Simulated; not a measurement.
# ZnO (wurtzite type): from bands to localised orbitals

Where do the localised orbitals of ZnO (wurtzite type) sit, how far are they spread, and how do the settings change that? Plan: PBE, anion s p, 6×6×4; PBE, anion s p, 6×6×2; PBE, anion s p, 12×12×4; PBE, anion p, 6×6×4; PBE, metal d and anion p, 6×6×4; PBE, metal d, 6×6×4; r2SCAN, anion s p, 6×6×4; r2SCAN, metal d and anion p, 6×6×4; r2SCAN, metal d, 6×6×4; HSE06, anion s p, 6×6×4; HSE06, anion p, 6×6×4 (level, trial orbitals, Wannier mesh).

Computed with an electronic-structure code (plane waves, PAW, unless a step's input says otherwise).

2 further runs of the same task are left out: 2 that didn't finish.

## (1) The system as given

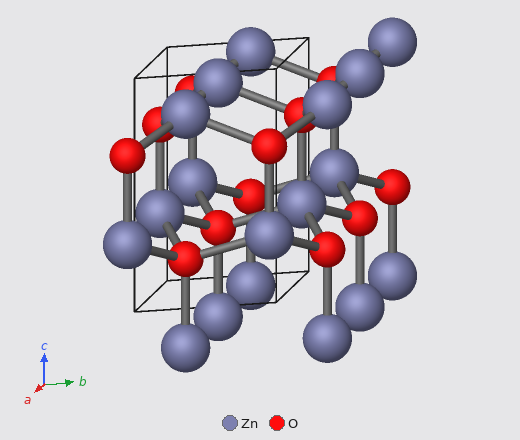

Start, viewed slightly off an axis; zinc blue, oxygen red. 3×2×1 cells are drawn.

Structure file:

```cif
data_structure
_symmetry_space_group_name_H-M 'P6_3mc'
_symmetry_Int_Tables_number 186
_cell_length_a 3.2353
_cell_length_b 3.2353
_cell_length_c 5.2110
_cell_angle_alpha 90.000
_cell_angle_beta 90.000
_cell_angle_gamma 120.000
_cell_volume 47.24
loop_
_atom_site_label
_atom_site_type_symbol
_atom_site_symmetry_multiplicity
_atom_site_Wyckoff_symbol
_atom_site_fract_x
_atom_site_fract_y
_atom_site_fract_z
_atom_site_occupancy
Zn1 Zn 2 b 0.33333 0.66667 0.99765 1
O1 O 2 b 0.33333 0.66667 0.37735 1
```

The cell was relaxed beforehand with r2SCAN; those runs aren't shown.

## (2) PBE, anion s p, 6×6×4

input.yaml reads:

```yaml
crystal:
  lattice:
    - [3.2353408641, 1.0e-10, 0.0]
    - [-1.6176704321, 2.8018873782, 0.0]
    - [0.0, 0.0, 5.2109518316]
  atoms:
    - { symbol: Zn, position: [0.3333333333, 0.6666666667, -0.0023477534] }
    - { symbol: Zn, position: [0.6666666667, 0.3333333333, 0.4976522466] }
    - { symbol: O, position: [0.3333333333, 0.6666666667, 0.3773477534] }
    - { symbol: O, position: [0.6666666667, 0.3333333333, 0.8773477534] }
kpoints:
  mp_grid: { grid: [9, 9, 4] }
  band_path:
    path:
      - [[0.0, 0.0, 0.0], [0.5, 3.269960524431e-17, 0.0], [0.3333333333333, 0.3333333333333, 0.0], [0.0, 0.0, 0.0], [0.0, 0.0, 0.5], [0.5, 3.269960524431e-17, 0.5], [0.3333333333333, 0.3333333333333, 0.5], [0.0, 0.0, 0.5]]
      - [[0.5, 3.269960524431e-17, 0.5], [0.5, 3.269960524431e-17, 0.0]]
      - [[0.3333333333333, 0.3333333333333, 0.5], [0.3333333333333, 0.3333333333333, 0.0]]
    npoints: 10
hamiltonian:
  xc: pbe
scf:
  occupations: { method: fixed }
  n_extra_bands: 6
output:
  forces: false
  stress: false
  eigenvalues: true
  wannier:
    kmesh: [6, 6, 4]
    projections: [{ species: O, l: s, shell: 2 }, { species: O, l: p, shell: 2 }]
    minimise: true
    write_hr: true
    conv_tol: 1.0e-08
    max_iter: 3000
```

The run is started by

```sh
$ dft run input.yaml --threads 4 --pin off --max-ram 3686MiB --backend cpu --events-out ev --progress --plain --runs-dir out
```

The log of the run:

```text
Warning: RAYON_NUM_THREADS=4 ignored (pool sized by the plan → 4); use --threads N
scf.n_extra_bands = 6 over 18 filled bands (N_el = 36.0): the run solves 24 bands
Engine: dft, aarch64-unknown-linux-gnu
Pseudopotentials: kind: paw
Pseudopotential: Zn, paw, valence charge 12, recommended cutoff 420 eV (normal), Zn.paw
Pseudopotential: O, paw, valence charge 6, recommended cutoff 420 eV (normal), O.paw
Functional definition: PBE
  parameter kappa = 0.804
  parameter beta = 0.06672455060314922
  exchange = pbe_x(kappa = kappa, mu = beta*pi^2/3)
  correlation = pbe_c(beta = beta)
Crystal: 4 atoms, lattice volume = 47.238 Å³
Basis set: ecut = 420 eV, 941 PW (Γ)
Bands: 24, of which v1, the nominal top of the filled ones, is band 18 counted from 1 (17 counted from 0)
Symmetry: 12 space group operations
Space group: P63mc (ITA 186), of the structure as read, at distance tolerance 3.6e-5 Å
k-points: 36 of 324 (time reversal used)
Non-local potential: Zn, projectors of the file, l = 0: 2, l = 1: 2, l = 2: 3, l = 3: 1
Non-local potential: O, projectors of the file, l = 0: 2, l = 1: 2, l = 2: 1
PAW form: soft (Blöchl's): semilocal exchange-correlation on the pseudo side does not see the compensation charge
PAW one-centre angular grid: Zn, 590 points (default); XC on 64 Gauss nodes
PAW one-centre angular grid: O, 110 points (default); XC on 64 Gauss nodes
Initial density: superposition of atomic densities (neutral atoms: chi_scale 0, normalization atom), corrected by the library's trained network
Initial wavefunctions: pseudopotential atomic-orbital guess
Functional: x = pbe(κ = 0.804, μ = 0.2195149727645171), c = pbe(β = 0.06672455060314922)
SCF iter   1: F=—  HF=-7773.654124 eV  |F-HF|=—  |Δ(HF+E_count)|=         —  Δρ=6.84e-4  dr2=6.92e-5  ethr=1.77e-3  ⟨swp⟩=5.3  Hψ=3434  notcnv=0  defer=139
preconditioner: auto → Resta (q_TF=auto, 2.608 Å⁻¹)  ε∞=6.3  [insulator: Δε(μ)=0.810 eV  Ē_g=14.121 eV  n_scr=22 (ndim 8)  ℏωp=32.4 eV  f_vac=0.033  ε∞_Penn≈6.3]
SCF iter   2: F=—  HF=-7773.654971 eV  |F-HF|=—  |Δ(HF+E_count)|=   8.48e-4  Δρ=3.96e-4  dr2=2.37e-5  ethr=1.92e-7  ⟨swp⟩=2.9  Hψ=2134  notcnv=0  defer=142
SCF iter   3: F=—  HF=-7773.655059 eV  |F-HF|=—  |Δ(HF+E_count)|=   8.75e-5  Δρ=2.20e-4  dr2=1.02e-5  ethr=6.58e-8  ⟨swp⟩=2.0  Hψ=1387  notcnv=0  defer=142
SCF iter   4: F=—  HF=-7773.655098 eV  |F-HF|=—  |Δ(HF+E_count)|=   3.89e-5  Δρ=7.14e-5  dr2=1.75e-6  ethr=2.85e-8  ⟨swp⟩=2.0  Hψ=1482  notcnv=0  defer=143
SCF iter   5: F=—  HF=-7773.655098 eV  |F-HF|=—  |Δ(HF+E_count)|=   2.54e-7  Δρ=1.97e-5  dr2=1.57e-7  ethr=4.86e-9  ⟨swp⟩=2.3  Hψ=1396  notcnv=0  defer=142
SCF iter   6: F=-7773.655098 eV  HF=-7773.655098 eV  |F-HF|=6.43e-8  |Δ(HF+E_count)|=   2.24e-7  Δρ=1.09e-5  dr2=3.07e-8  ethr=2.78e-10  ⟨swp⟩=8.0  Hψ=3719  notcnv=0
SCF 1 converged in 6 iterations: F = -7773.655098 eV  dr2 = 3.07e-8
NSCF: frozen V_eff on 93 k-points
NSCF: frozen V_eff on 24 k-points
the Wannier pass solved 24 of the 144 points of its mesh, and has the states at the others by symmetry: states obtained by the crystal's operations at points that were solved too leave a residual of 2.25e-13 eV (read by the count's bands and the next), within 6.67e-6 eV
SCF converged after 6 iterations
Free energy (F): -7773.655098 eV
Harris-Foulkes:  -7773.655098 eV  (|F-HF|=6.43e-8)
Internal energy: -7773.655098 eV  (E = F + TS)
E sigma→0 (E₀):  -7773.655098 eV
Fermi energy:    7.343598 eV
--- Per-component energies (eV) ---
  E_band       = 68.844223
  E_kinetic    = 612.399339
  E_local      = -3991.610628  (includes V_loc(G=0)·N_el)
  E_nonlocal   = 1335.455332
  E_hartree    = 1641.060834
  E_xc         = -420.214358
  E_vxc        = -290.212973  (∫ρ·V_xc dr)
  E_paw        = -3980.485526  (= ΣΔE_a)
  E_vpaw       = -879.316671  (= ΣTr[D̂ρ^β])
  E_aug_tail   = 0.004192  (compensation charges beyond the density's cutoff)
  E_ewald      = -2970.264283
  E_smearing   = -0.000000  (= −TS)
  E_closure    = 0.000000  (closes the sum)
  Σ components = -7773.655098   (vs F -7773.655098, Δ=0.00e0)
--- Band table (eV; the first three rows and the last of 36) ---
  k-point 0: bands = ["-10.7977", "-10.0614", "1.5981", "1.5981", "1.6516", "1.6607", "1.7920", "1.7920", "2.7999", "2.7999", "3.0131", "3.0131", "3.2926", "6.5435", "6.5435", "7.2510", "7.3436", "7.3436", "8.1515", "12.6094", "15.5777", "20.3008", "20.3008", "21.4064"]
  k-point 1: bands = ["-10.6951", "-10.1747", "1.4664", "1.5439", "1.6142", "1.6142", "1.7501", "1.7501", "2.8418", "2.8418", "2.9938", "2.9938", "3.9178", "6.3046", "6.6629", "6.6629", "7.2288", "7.2288", "9.2850", "12.0872", "16.0562", "19.6789", "20.3227", "20.3227"]
  k-point 2: bands = ["-10.4402", "-10.4402", "1.3894", "1.3894", "1.6695", "1.6695", "1.6695", "1.6695", "2.9286", "2.9286", "2.9286", "2.9286", "5.0920", "5.0920", "6.9478", "6.9478", "6.9478", "6.9478", "10.8211", "10.8211", "17.4544", "17.4544", "20.5821", "20.5821"]
  k-point 35: bands = ["-9.9206", "-9.9206", "1.5767", "1.5767", "1.8093", "1.8093", "2.3707", "2.3707", "2.8059", "2.8059", "3.3360", "3.3360", "3.6163", "3.6163", "4.6308", "4.6308", "6.0845", "6.0845", "15.3760", "15.3760", "15.3848", "15.3848", "16.2325", "16.2325"]
Wannier search: line search 1 of at most 3000: gauge-dependent spread (as the search counts it) 1.5186925 Å², largest recent change 2.1e-1 Å² and fall left 2.1e-2 Å² against conv_tol 1.0e-8 Å², 0 stops escaped
```

Wall time 5.7 s (4 threads of Arm Neoverse N1, shared host); peak memory 0.37 GiB.

wannier.win, as written (k points left out):

```
! dft wannier90 interface
! projections by site (counted from 0) and shell: 2 2S, 3 2S, 2 2P, 3 2P
! states of the run's bands (counted from 1): 1-2, combinations of 3-18
! their least projectability: 0.7414
num_bands = 8
num_wann  = 8
num_iter  = 2000
conv_tol = 1e-8
conv_window = 5
guiding_centres = true
write_hr = true

begin unit_cell_cart
Ang
  3.2353408641216523  7.886766798414011e-11  0.0
  -1.6176704321291273  2.8018873781918145  0.0
  0.0  0.0  5.2109518316
end unit_cell_cart

begin atoms_frac
Zn  0.3333333333333333  0.6666666666666666  -0.0023477534
Zn  0.6666666666666666  0.3333333333333333  0.4976522466
O  0.3333333333333333  0.6666666666666666  0.3773477534
O  0.6666666666666666  0.3333333333333333  0.8773477534
end atoms_frac

mp_grid = 6 6 4
```

wannier.win names the bands that the functions span: 1-2, combinations of 3-18 (counted from 1; 18 are filled). Combinations are drawn from entangled bands, so such a model needn't follow any one band.

The head of wannier.spreads.toml:

```toml
omega_i_ang2 = 11.379818443963217
omega_d_ang2 = 0.010491979134168746
omega_od_ang2 = 0.48760934542038686
omega_total_ang2 = 11.877919768517772
least_projectability = 0.741351699376227
b_vectors_match_mmn = true
n_iter = 27
converged = true
rejected_fitted_steps = 0
```

The functions (centres in Å, on-site energies from the top of the filled bands):

```csv
n,x,y,z,spread (Å²),on-site (eV),nearest atoms,distance (Å)
1,-0.345,1.669,2.110,1.451,-6.191,O3,0.42
2,1.962,1.133,4.716,1.451,-6.191,O4,0.42
3,0.000,1.868,1.560,1.586,-6.304,O3,0.41
4,0.345,1.669,2.110,1.451,-6.191,O3,0.42
5,0.000,2.266,2.110,1.451,-6.191,O3,0.42
6,1.618,0.934,4.165,1.586,-6.304,O4,0.41
7,1.273,1.133,4.716,1.451,-6.191,O4,0.42
8,1.618,0.536,4.716,1.451,-6.191,O4,0.42
```

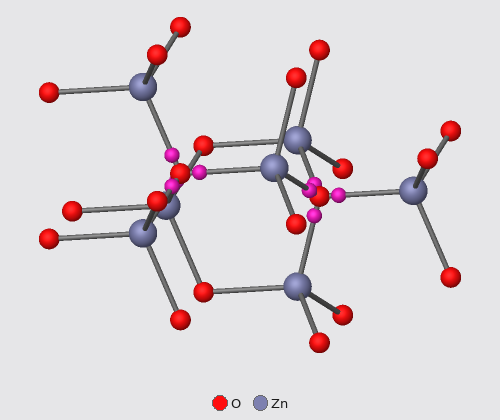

The centres of one cell as small magenta balls, with the atoms within 3.1 Å of them; no cell is drawn.

The largest hoppings ⟨m, 0|H|n, R⟩, one of each Hermitian pair (signs follow the phases of the functions):

```
m  n      R  distance (Å)  t (eV)
6  7  0 0 0          0.68  -3.749
1  3  0 0 0          0.68   3.749
6  8  0 0 0          0.68  -3.749
3  4  0 0 0          0.68   3.749
2  6  0 0 0          0.68   3.749
3  5  0 0 0          0.68   3.749
1  4  0 0 0          0.69  -3.708
7  8  0 0 0          0.69  -3.708
```

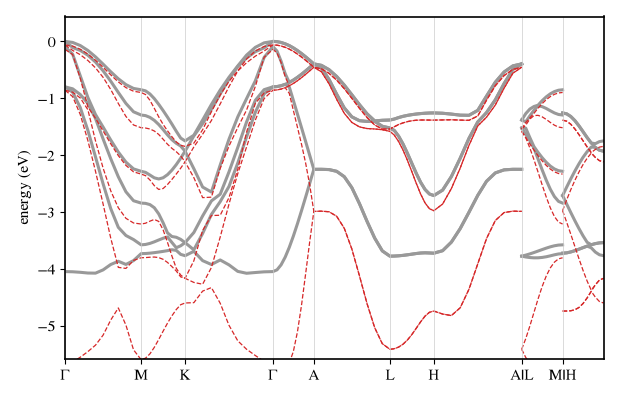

Computed bands near the gap (grey) and the bands interpolated from the model (red, dashed), from the top of the filled bands. Only the window of the computed bands is shown.

Along the path each interpolated band stays within 0.01, 0.01, 0.93, 0.93, 0.37, 0.27, 0.23, 0.17 eV of the nearest computed level, from the lowest band up.

## (3) PBE, anion s p, 6×6×2

Edit input.yaml of step 2 so:

```diff
@@ -28,3 +28,3 @@
   wannier:
-    kmesh: [6, 6, 4]
+    kmesh: [6, 6, 2]
     projections: [{ species: O, l: s, shell: 2 }, { species: O, l: p, shell: 2 }]
```

The run is started by

```sh
$ dft run input.yaml --threads 4 --pin off --max-ram 3686MiB --backend cpu --events-out ev --progress --plain --runs-dir out
```

The log of the run (excerpt; [...] marks lines left out):

```text
Warning: RAYON_NUM_THREADS=4 ignored (pool sized by the plan → 4); use --threads N
scf.n_extra_bands = 6 over 18 filled bands (N_el = 36.0): the run solves 24 bands
[...]
[... 4 set-up lines as earlier in the session ...]
[...]
Crystal: 4 atoms, lattice volume = 47.238 Å³
[...]
SCF converged after 6 iterations
Free energy (F): -7773.655098 eV
[...]
E sigma→0 (E₀):  -7773.655098 eV
Fermi energy:    7.343598 eV
[...]
--- Band table (eV; the first three rows and the last of 36) ---
[... band rows left out ...]
[...]
Wannier search: line search 1 of at most 3000: gauge-dependent spread (as the search counts it) 1.5281224 Å², largest recent change 1.7e-1 Å² and fall left 2.0e-2 Å² against conv_tol 1.0e-8 Å², 0 stops escaped
```

Run time: 5.1 s. Hardware: 4 threads of Arm Neoverse N1, shared host; peak memory 0.36 GiB.

wannier.win names the bands that the functions span: 1-2, combinations of 3-18 (counted from 1; 18 are filled). Combinations are drawn from entangled bands, so such a model needn't follow any one band.

The head of wannier.spreads.toml:

```toml
omega_i_ang2 = 10.615946674992799
omega_d_ang2 = 0.009919681058679849
omega_od_ang2 = 0.5126241716672214
omega_total_ang2 = 11.1384905277187
least_projectability = 0.7413516994618031
b_vectors_match_mmn = true
n_iter = 23
converged = true
rejected_fitted_steps = 0
```

The functions (centres in Å, on-site energies from the top of the filled bands):

```
n       x      y      z  spread (Å²)  on-site (eV)  nearest atoms  distance (Å)
1   0.348  1.667  2.114        1.384        -6.201             O3          0.43
2   1.270  1.135  4.720        1.384        -6.201             O4          0.43
3   0.000  1.868  1.552        1.417        -6.285             O3          0.41
4  -0.348  1.667  2.114        1.384        -6.201             O3          0.43
5   0.000  2.270  2.114        1.384        -6.201             O3          0.43
6   1.618  0.934  4.158        1.417        -6.285             O4          0.41
7   1.966  1.135  4.720        1.384        -6.201             O4          0.43
8   1.618  0.532  4.720        1.384        -6.201             O4          0.43
```

Along the path each interpolated band stays within 0.00, 0.00, 0.93, 0.93, 0.37, 0.27, 0.23, 0.17 eV of the nearest computed level, from the lowest band up.

## (4) PBE, anion s p, 12×12×4

Edit input.yaml of step 3 so:

```diff
@@ -28,3 +28,3 @@
   wannier:
-    kmesh: [6, 6, 2]
+    kmesh: [12, 12, 4]
     projections: [{ species: O, l: s, shell: 2 }, { species: O, l: p, shell: 2 }]
```

The run is started by

```sh
$ dft run input.yaml --threads 4 --pin off --max-ram 3686MiB --backend cpu --events-out ev --progress --plain --runs-dir out
```

The log of the run:

```text
Warning: RAYON_NUM_THREADS=4 ignored (pool sized by the plan → 4); use --threads N
scf.n_extra_bands = 6 over 18 filled bands (N_el = 36.0): the run solves 24 bands
[... 9 set-up lines as earlier in the session ...]
Crystal: 4 atoms, lattice volume = 47.238 Å³
Basis set: ecut = 420 eV, 941 PW (Γ)
Bands: 24, of which v1, the nominal top of the filled ones, is band 18 counted from 1 (17 counted from 0)
[... 2 set-up lines as earlier in the session ...]
k-points: 36 of 324 (time reversal used)
[... 8 set-up lines as earlier in the session ...]
SCF iter   1: F=—  HF=-7773.654124 eV  |F-HF|=—  |Δ(HF+E_count)|=         —  Δρ=6.84e-4  dr2=6.92e-5  ethr=1.77e-3  ⟨swp⟩=5.3  Hψ=3434  notcnv=0  defer=139
preconditioner: auto → Resta (q_TF=auto, 2.608 Å⁻¹)  ε∞=6.3  [insulator: Δε(μ)=0.810 eV  Ē_g=14.121 eV  n_scr=22 (ndim 8)  ℏωp=32.4 eV  f_vac=0.033  ε∞_Penn≈6.3]
SCF iter   2: F=—  HF=-7773.654971 eV  |F-HF|=—  |Δ(HF+E_count)|=   8.48e-4  Δρ=3.96e-4  dr2=2.37e-5  ethr=1.92e-7  ⟨swp⟩=2.9  Hψ=2134  notcnv=0  defer=142
SCF iter   3: F=—  HF=-7773.655059 eV  |F-HF|=—  |Δ(HF+E_count)|=   8.75e-5  Δρ=2.20e-4  dr2=1.02e-5  ethr=6.58e-8  ⟨swp⟩=2.0  Hψ=1387  notcnv=0  defer=142
SCF iter   4: F=—  HF=-7773.655098 eV  |F-HF|=—  |Δ(HF+E_count)|=   3.89e-5  Δρ=7.14e-5  dr2=1.75e-6  ethr=2.85e-8  ⟨swp⟩=2.0  Hψ=1482  notcnv=0  defer=143
SCF iter   5: F=—  HF=-7773.655098 eV  |F-HF|=—  |Δ(HF+E_count)|=   2.54e-7  Δρ=1.97e-5  dr2=1.57e-7  ethr=4.86e-9  ⟨swp⟩=2.3  Hψ=1396  notcnv=0  defer=142
SCF iter   6: F=-7773.655098 eV  HF=-7773.655098 eV  |F-HF|=6.43e-8  |Δ(HF+E_count)|=   2.24e-7  Δρ=1.09e-5  dr2=3.07e-8  ethr=2.78e-10  ⟨swp⟩=8.0  Hψ=3719  notcnv=0
SCF 1 converged in 6 iterations: F = -7773.655098 eV  dr2 = 3.07e-8
NSCF: frozen V_eff on 93 k-points
NSCF: frozen V_eff on 60 k-points
the Wannier pass solved 60 of the 576 points of its mesh, and has the states at the others by symmetry: states obtained by the crystal's operations at points that were solved too leave a residual of 2.77e-13 eV (read by the count's bands and the next), within 4.76e-6 eV
SCF converged after 6 iterations
Free energy (F): -7773.655098 eV
Harris-Foulkes:  -7773.655098 eV  (|F-HF|=6.43e-8)
Internal energy: -7773.655098 eV  (E = F + TS)
E sigma→0 (E₀):  -7773.655098 eV
Fermi energy:    7.343598 eV
--- Per-component energies (eV) ---
  E_band       = 68.844223
  E_kinetic    = 612.399339
  E_local      = -3991.610628  (includes V_loc(G=0)·N_el)
  E_nonlocal   = 1335.455332
  E_hartree    = 1641.060834
  E_xc         = -420.214358
  E_vxc        = -290.212973  (∫ρ·V_xc dr)
  E_paw        = -3980.485526  (= ΣΔE_a)
  E_vpaw       = -879.316671  (= ΣTr[D̂ρ^β])
  E_aug_tail   = 0.004192  (compensation charges beyond the density's cutoff)
  E_ewald      = -2970.264283
  E_smearing   = -0.000000  (= −TS)
  E_closure    = 0.000000  (closes the sum)
  Σ components = -7773.655098   (vs F -7773.655098, Δ=0.00e0)
--- Band table (eV; the first three rows and the last of 36) ---
  k-point 0: bands = ["-10.7977", "-10.0614", "1.5981", "1.5981", "1.6516", "1.6607", "1.7920", "1.7920", "2.7999", "2.7999", "3.0131", "3.0131", "3.2926", "6.5435", "6.5435", "7.2510", "7.3436", "7.3436", "8.1515", "12.6094", "15.5777", "20.3008", "20.3008", "21.4064"]
  k-point 1: bands = ["-10.6951", "-10.1747", "1.4664", "1.5439", "1.6142", "1.6142", "1.7501", "1.7501", "2.8418", "2.8418", "2.9938", "2.9938", "3.9178", "6.3046", "6.6629", "6.6629", "7.2288", "7.2288", "9.2850", "12.0872", "16.0562", "19.6789", "20.3227", "20.3227"]
  k-point 2: bands = ["-10.4402", "-10.4402", "1.3894", "1.3894", "1.6695", "1.6695", "1.6695", "1.6695", "2.9286", "2.9286", "2.9286", "2.9286", "5.0920", "5.0920", "6.9478", "6.9478", "6.9478", "6.9478", "10.8211", "10.8211", "17.4544", "17.4544", "20.5821", "20.5821"]
  k-point 35: bands = ["-9.9206", "-9.9206", "1.5767", "1.5767", "1.8093", "1.8093", "2.3707", "2.3707", "2.8059", "2.8059", "3.3360", "3.3360", "3.6163", "3.6163", "4.6308", "4.6308", "6.0845", "6.0845", "15.3760", "15.3760", "15.3848", "15.3848", "16.2325", "16.2325"]
Wannier search: line search 1 of at most 3000: gauge-dependent spread (as the search counts it) 1.5822227 Å², largest recent change 2.8e-1 Å² and fall left 1.3e-2 Å² against conv_tol 1.0e-8 Å², 0 stops escaped
```

It took 8.3 s on 4 threads of Arm Neoverse N1, shared host; peak memory 0.48 GiB.

wannier.win names the bands that the functions span: 1-2, combinations of 3-18 (counted from 1; 18 are filled). Combinations are drawn from entangled bands, so such a model needn't follow any one band.

The head of wannier.spreads.toml:

```toml
omega_i_ang2 = 13.783768202312103
omega_d_ang2 = 0.014161503284034115
omega_od_ang2 = 0.4926434160053436
omega_total_ang2 = 14.290573121601481
least_projectability = 0.7225165212860772
b_vectors_match_mmn = true
n_iter = 24
converged = true
rejected_fitted_steps = 1
```

The functions (centres in Å, on-site energies from the top of the filled bands):

```csv
n,x,y,z,spread (Å²),on-site (eV),nearest atoms,distance (Å)
1,-0.344,1.669,2.111,1.746,-6.221,O3,0.42
2,1.962,1.133,4.716,1.746,-6.221,O4,0.42
3,0.000,1.868,1.555,1.908,-6.212,O3,0.41
4,0.344,1.669,2.111,1.746,-6.221,O3,0.42
5,0.000,2.265,2.111,1.746,-6.221,O3,0.42
6,1.618,0.934,4.160,1.908,-6.212,O4,0.41
7,1.274,1.133,4.716,1.746,-6.221,O4,0.42
8,1.618,0.537,4.716,1.746,-6.221,O4,0.42
```

Along the path each interpolated band stays within 0.01, 0.01, 0.93, 0.93, 0.40, 0.31, 0.28, 0.16 eV of the nearest computed level, from the lowest band up.

[end of part 1 of 4]
